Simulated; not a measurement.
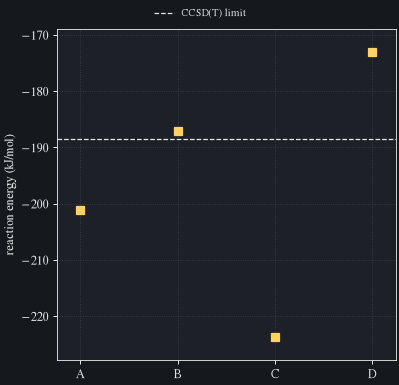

Electronic reaction energy of C₂H₈AlBO ([BH2][AlH][CH2]OC) + C₂H₆O (CCO) → C₂H₇BO (BOCC) + C₂H₇AlO (CO[CH2][AlH2]) (SMILES in brackets) at several levels (functionals in def2-TZVPP unless a basis is named), isolated molecules at PBE0-D4 triple-zeta geometries, minima by their frequencies, no zero-point or thermal terms. The line is frozen-core CCSD(T) at the basis limit (MP2 extrapolated from triple and quadruple zeta, plus CCSD(T) less MP2 in a smaller set). No dispersion term is added to LC-wPBE. The distance of SCS-MP2/def2-SVP to the limit includes basis error.

### The letters stand for BHLYP-D4, LC-wPBE, SCS-MP2/def2-SVP and r2SCAN-D4. Which is which?

A: BHLYP-D4 (−201.1 kJ/mol); B: LC-wPBE (−187.1 kJ/mol); C: SCS-MP2/def2-SVP (−223.7 kJ/mol); D: r2SCAN-D4 (−173.0 kJ/mol).

Note: one conformer of each flexible molecule.
